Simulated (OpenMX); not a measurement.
Input

```
System.CurrrentDirectory             ./
System.Name                          Hf
DATA.PATH                            ./DFT_DATA13
level.of.stdout                      1
level.of.fileout                     1
Species.Number                       1
<Definition.of.Atomic.Species
  Hf  Hf7.0-s3p2d2f1         Hf_PBE13
Definition.of.Atomic.Species>

Atoms.Number                         1
Atoms.SpeciesAndCoordinates.Unit     FRAC
<Atoms.SpeciesAndCoordinates
    1  Hf    0.0000000000    0.0000000000    0.2941200000   6.000  6.000     0.00    0.00    0.00    0.00  0  off
Atoms.SpeciesAndCoordinates>

Atoms.UnitVectors.Unit               Ang
<Atoms.UnitVectors
     2.7787600000    0.0000000000    0.0000000000
     0.0000000000    2.7787600000    0.0000000000
     0.0000000000    0.0000000000   23.8000000000
Atoms.UnitVectors>

scf.XcType                           GGA-PBE
scf.SpinPolarization                 nc
scf.SpinOrbit.Coupling               on
scf.ElectronicTemperature            580.226
scf.energycutoff                     400.0
scf.maxIter                          100
scf.EigenvalueSolver                 band
scf.Kgrid                            7 7 1
scf.Mixing.Type                      rmm-diisk
scf.Init.Mixing.Weight               0.05
scf.Min.Mixing.Weight                0.001
scf.Max.Mixing.Weight                0.3
scf.Mixing.History                   25
scf.Mixing.StartPulay                8
scf.criterion                        1.0e-7
MD.Type                              nomd
Band.dispersion                      on
Band.Nkpath                          3
<Band.kpath
   35   0.000000  0.000000  0.000000    0.000000  0.500000  0.000000  G X
   35   0.000000  0.500000  0.000000    0.500000  0.500000  0.000000  X M
   50   0.500000  0.500000  0.000000    0.000000  0.000000  0.000000  M G
Band.kpath>
```

Command:

```sh
openmx Hf.dat -nt 1 > Hf.std
```

Computed with Kohn-Sham DFT of a periodic cell, PBE, spin-orbit coupling, OpenMX 2013 PBE set (OpenMX).

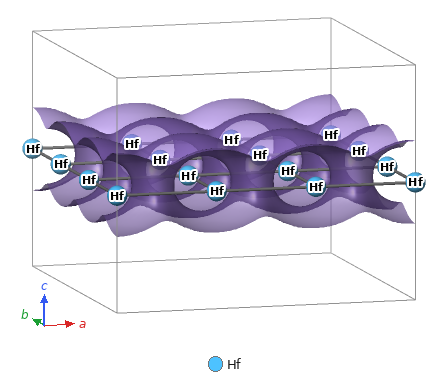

Hf. Isosurface of the valence pseudo-density at 0.2 e/Å³ (purple), seen at an oblique angle. Sticks mark near contacts.

The density is the valence pseudo-density of a pseudopotential calculation; it isn't the true density close to the nuclei.

### Which contacts does the surface bridge?

At this value the density is joined into sheets; it holds about 85 % of the electrons treated as valence. It bridges the sampled Hf–Hf (2.78 Å) contact, where the density stays above the isovalue. On the grid the lowest density along these lines, outside the cores, is 0.3 e/Å³ (Hf–Hf, 2.78 Å).

Cost: the PBE band structure with spin-orbit coupling behind this took 99 s of wall time on one thread of Intel Xeon Platinum 8259CL (Skylake/Cascade Lake). The host was shared with other jobs, which can slow a run.
